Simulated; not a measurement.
A series of calculations on C3H8Cl2Si

**1. Relaxation**

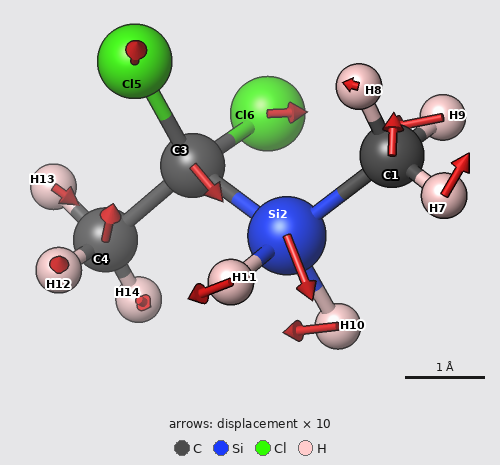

This is a relaxation of C3H8Cl2Si. The starting structure is drawn; red arrows show the displacements, 10 times their true length. The two geometries are superimposed by the best rigid fit.

The picture is a ball-and-stick view, seen at a tilt.

The run was meant to prepare an end point of a later path (torsion) calculation, from a guessed geometry; whether the relaxed structure still is that end point isn't judged here.

Computed with an electronic-structure code, RKS r2SCANh-D4/STO-3G. (no spin polarisation; force threshold 0.015 eV/Å; at most 40 steps)

> What did the optimiser do to the structure, and how much energy did it gain?

The energy falls by 0.724 eV in 4 geometry steps. The largest force component goes from 5.7 to 0.012 eV/Å. The largest move after the best rigid fit is that of Si2, 0.096 Å. Largest moves by element: Si 0.096 Å, H 0.084 Å, C 0.068 Å, Cl 0.060 Å. Some distances before and after: C3–Cl5 1.768 → 1.862 Å, C4–H14 1.017 → 1.098 Å, C1–H9 1.158 → 1.093 Å, Si2–H10 1.506 → 1.443 Å. Among the angles between lasting bonds that change: H13–C4–H14 115.6° → 109.1°, C1–Si2–H10 106.6° → 112.4°, C1–Si2–C3 115.1° → 109.6°.

Limits of the set-up: STO-3G is a minimal basis, so the numbers are rough.

**2. Relaxation**

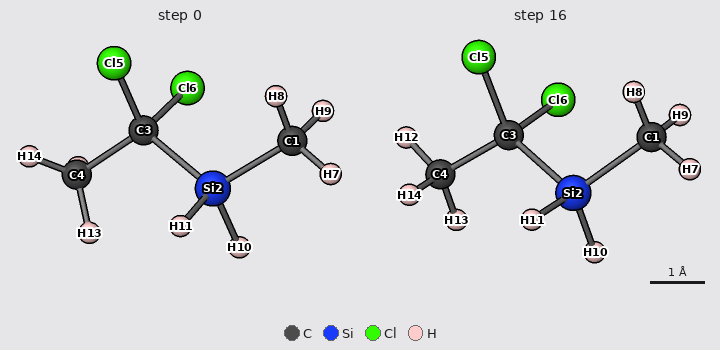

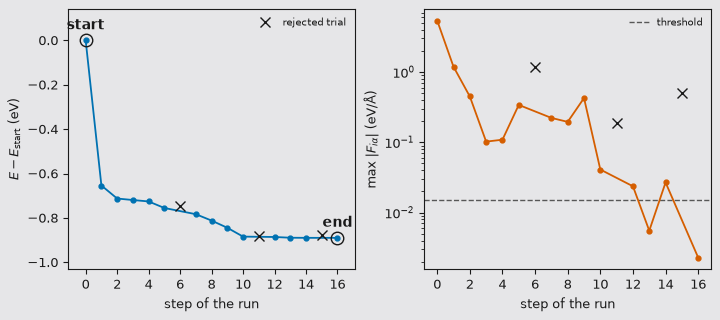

First and last geometry of a relaxation of C3H8Cl2Si, with the history of the run. Style: ball-and-stick. Shown at a tilt.

The run was meant to prepare an end point of a later path (torsion) calculation, from a guessed geometry; whether the relaxed structure still is that end point isn't judged here.

Theory: RKS r2SCANh-D4/STO-3G. (no spin polarisation; force threshold 0.015 eV/Å; at most 40 steps)

Question: Did the run converge, and what did it change?

Answer: It converged. The atom that moves furthest after the best rigid fit is H12 (0.94 Å). Largest moves by element: H 0.94 Å, Cl 0.33 Å, C 0.16 Å, Si 0.12 Å. Among the contacts that change: C3–Cl5 1.768 → 1.863 Å, C4–H14 1.017 → 1.098 Å, C1–H9 1.158 → 1.093 Å, Si2–H10 1.506 → 1.443 Å. Bond angles that change, for instance: H13–C4–H14 115.6° → 109.2°, C1–Si2–H10 106.6° → 112.4°, C1–Si2–C3 115.1° → 109.5°. Among other motions, groups turn about C3–C4 by about 60°. The energy falls by 0.890 eV in 13 accepted moves (16 points after the start). The largest force component goes from 5.4 to 0.0023 eV/Å. The line search rejected the trial steps at points 6, 11, 15 of the run, counted from 0. The forces were under the threshold at step 13 (counted from 0), but the run went on from there. The run took 46 s on 1 thread of AMD EPYC 9R45 96-Core Processor (Zen 5), on a shared host, peak memory 0.18 GiB.

Limits of the set-up: STO-3G is a minimal basis, so the numbers are rough.

**3. Path**

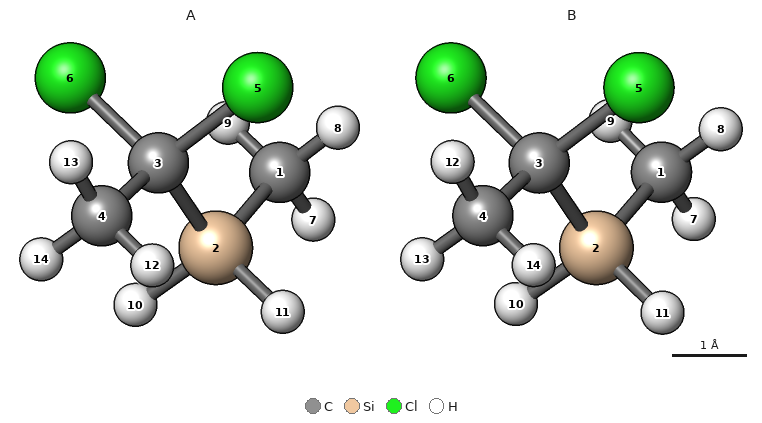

The two relaxed end points of a path for C$_{3}$H$_{8}$Cl$_{2}$Si. Style: ball-and-stick. Shown from a free direction.

All numbers below come from RKS r2SCANh-D4/STO-3G.

Run with 9 movable images; climbing image; force threshold 0.05 eV/Å; iteration limit 41.

Start:
```xyz
14

C    -1.3002   -0.3475    1.8610
Si    0.0637   -0.7600    0.6636
C     0.1300    0.5634   -0.7128
C     1.2324    0.3522   -1.7795
Cl   -1.5098    0.6026   -1.5942
Cl    0.4158    2.2289    0.0728
H    -1.3583   -1.0943    2.6570
H    -2.2666   -0.3175    1.3514
H    -1.1301    0.6290    2.3214
H     1.3650   -0.7526    1.2878
H    -0.1543   -2.0224   -0.0011
H     1.0777   -0.6145   -2.2773
H     1.2059    1.1512   -2.5308
H     2.2157    0.3524   -1.2903
```

End:
```xyz
14

C    -1.2877   -0.3343    1.8702
Si    0.1339   -0.6956    0.7245
C     0.0893    0.5203   -0.7483
C     1.2118    0.3337   -1.7987
Cl   -1.5434    0.3368   -1.6266
Cl    0.2115    2.2596   -0.0919
H    -1.2744   -1.0060    2.7324
H    -2.2428   -0.4612    1.3546
H    -1.2363    0.6933    2.2386
H     1.4147   -0.5085    1.3630
H     0.0577   -2.0202    0.1562
H     1.1131    1.0675   -2.6082
H     2.1892    0.4630   -1.3146
H     1.1502   -0.6778   -2.2221
```

Q: What barrier does the band find between them, and by what path?

A: The two ends have the same energy, and the highest point, image 5, lies 0.171 eV above the start. The motion is a rotation about the C3–C4 bond by about 120°. No bond forms or breaks between the ends. The band converged in 7 iterations, with a climbing image at the top. At the top, the vibrational analysis gives one imaginary mode (252i cm⁻¹), as a transition state must have.

Energies of the converged images:

| image | path (Å) | E (eV) |
| --- | --- | --- |
| 0 | 0.00 | 0.000 |
| 1 | 0.36 | 0.014 |
| 2 | 0.71 | 0.056 |
| 3 | 1.07 | 0.110 |
| 4 | 1.42 | 0.154 |
| 5 | 1.78 | 0.171 |
| 6 | 2.15 | 0.152 |
| 7 | 2.52 | 0.104 |
| 8 | 2.90 | 0.048 |
| 9 | 3.27 | 0.009 |
| 10 | 3.64 | 0.000 |

The geometry at the top of the path:

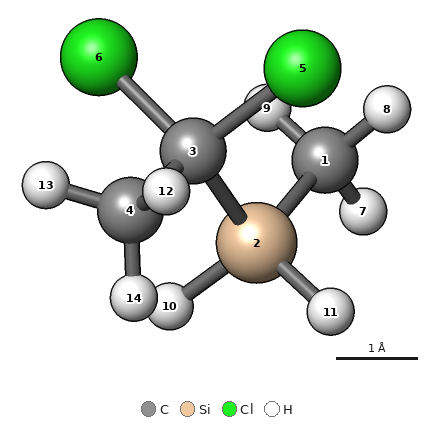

Limits of the set-up: STO-3G is a minimal basis, so the numbers are rough.

Cost: 2.9 min on 1 thread of AMD EPYC 9R45 96-Core Processor (Zen 5), with other jobs on the host, peak memory 0.19 GiB.
